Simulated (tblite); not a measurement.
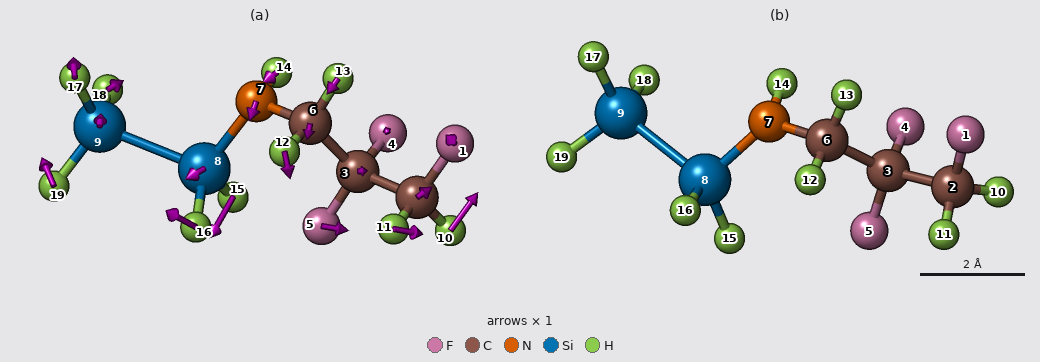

The structure of C₃H₁₀F₃NSi₂ before (left) and after (right) a relaxation, at one scale. The purple arrows give the displacements, at their true length.

Style: ball-and-stick. Shown at a tilt.

Level of theory: GFN2-xTB geometry optimisation, gas phase (tblite 0.8.0). 

**What changed between the two?**

The atom that moves furthest after the best rigid fit is H15 (1.16 Å). Largest moves by element: H 1.16 Å, F 0.56 Å, Si 0.51 Å, N 0.42 Å, C 0.39 Å. Among the contacts that change: F5–Si8 2.529 → 3.316 Å, Si8–Si9 2.231 → 2.300 Å, N7–H14 1.054 → 1.009 Å, C2–H10 1.136 → 1.095 Å. Among the angles between lasting bonds that change: N7–Si8–H16 112.9° → 101.9°, Si8–N7–H14 107.5° → 118.1°, C6–N7–Si8 115.5° → 123.2°. Over 124 geometry steps the energy falls by 17.3 kcal/mol.

Time and hardware: the GFN2-xTB geometry optimisation behind this (19 atoms in its input) took 1.2 s of wall time on one thread of Arm Neoverse V1, with a peak memory of 0.18 GiB. The host was shared, so the time is rough.
